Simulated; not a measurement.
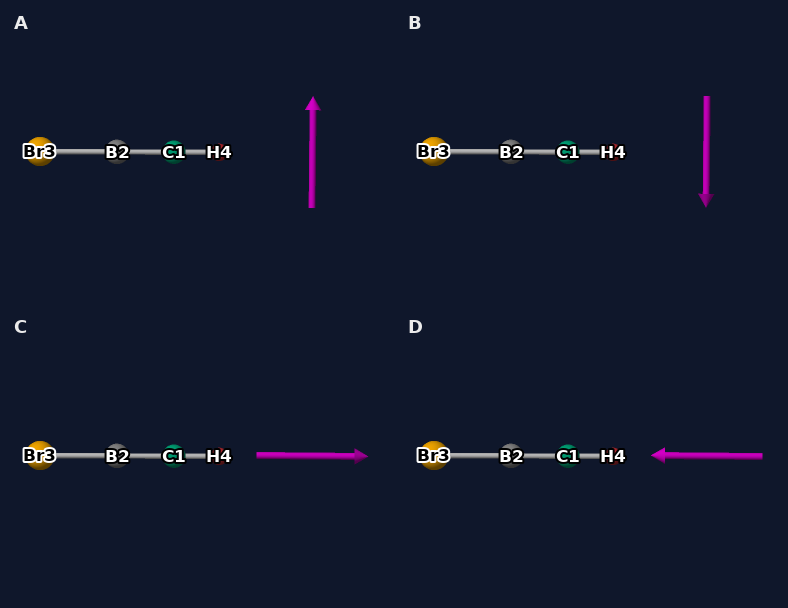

The same molecule four times, each with an arrow. Charge 0, doublet. The computed structure is the end point of a PBE-D4/def2-SVP optimisation. No frequency run is at hand to confirm it as a minimum. Properties computed with UKS PBE-D4/def2-SVP.

Which arrow points along the dipole moment, from the negative to the positive end?

D. The dipole moment is 0.30 D; it points from the side of H4 to the side of Br3 (the outermost atoms at the two ends).

Cost: the run behind this (4 atoms in its input) took 41 s of wall time on 2 threads of AMD EPYC 9R45. The host was shared with other jobs. The program was a development build.
